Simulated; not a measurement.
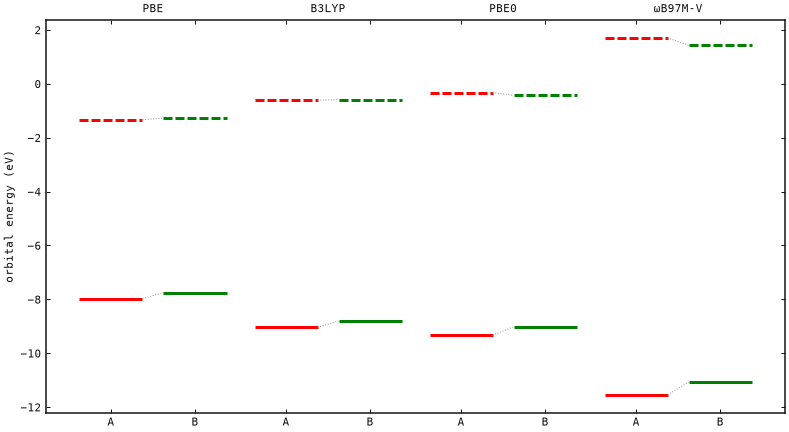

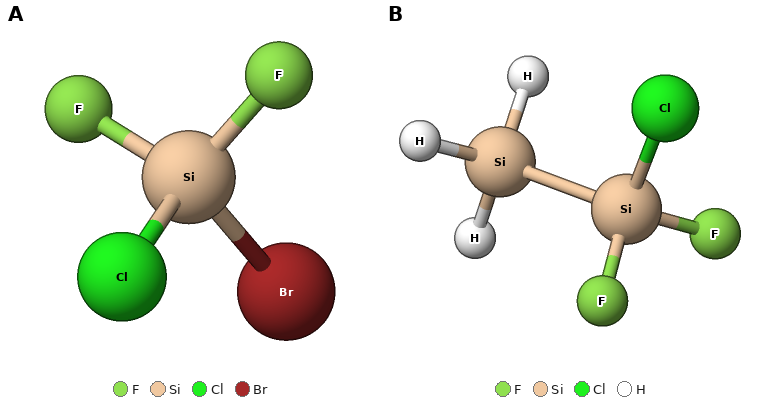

One change: A, SiBrClF₂ (SMILES F[Si](F)(Cl)Br), becomes B, Si₂H₃ClF₂ (SMILES F[Si](F)([SiH3])Cl). Br on Si is replaced by SiH₃. HOMO (solid) and LUMO (dashed) computed in def2-TZVPP at PBE0-D4/def2-TZVP geometries, both minima by their frequencies, gas phase. Empty levels above zero depend strongly on the basis.

What does the change do to HOMO and LUMO?

PBE: the HOMO rises by 0.22 eV, the LUMO rises by 0.05 eV, and the separation goes from 6.64 to 6.47 eV. B3LYP: the HOMO rises by 0.23 eV, the LUMO rises by 0.02 eV, and the separation goes from 8.43 to 8.22 eV. PBE0: the HOMO rises by 0.31 eV, the LUMO falls by 0.10 eV, and the separation goes from 9.00 to 8.59 eV. ωB97M-V: the HOMO rises by 0.47 eV, the LUMO falls by 0.28 eV, and the separation goes from 13.25 to 12.50 eV.

Do the functionals agree on the effect?

Not on every direction; the HOMO shift lies between 0.22 and 0.47 eV and the LUMO shift between −0.28 and 0.05 eV, while the separations themselves differ by up to 6.6 eV between functionals.
